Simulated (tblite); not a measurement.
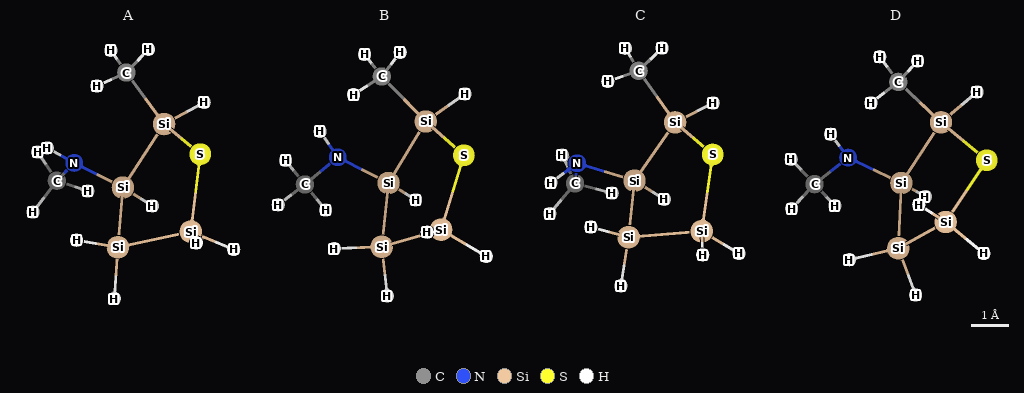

4 geometries from one relaxation of C2H13NSSi4, in shuffled order. A ball-and-stick model, seen from a free direction.

These are results of GFN2-xTB geometry optimisation, gas phase (tblite), not measurements. 

**Put them in the order of the run, from the start to the converged end.**

C, A, B, D. They are steps 0, 52, 115, 180, at +116.5 kJ/mol, +10.2 kJ/mol, +2.62 kJ/mol relative to the last. The atom that moves furthest after the best rigid fit is an H atom (1.79 Å). By element the largest moves are H 1.79 Å, S 0.73 Å, Si 0.68 Å, N 0.56 Å, C 0.50 Å. Near-neighbour distances that change, for instance: Si–Si 2.221 → 2.359 Å, Si–Si 2.208 → 2.325 Å, Si–Si 2.249 → 2.328 Å, C–Si 1.844 → 1.907 Å. Among the angles between lasting bonds that change: C–N–Si 105.3° → 121.7°, Si–N–H 107.6° → 118.5°, Si–Si–H 110.8° → 121.0°. Among other motions, torsion angles change about S–Si by about 65°, Si–Si by about 55°, S–Si by about 50°. Over 180 geometry steps the energy falls by 116.5 kJ/mol. The run took 4.5 s on 1 thread of Arm Neoverse N1, with other jobs on the host.
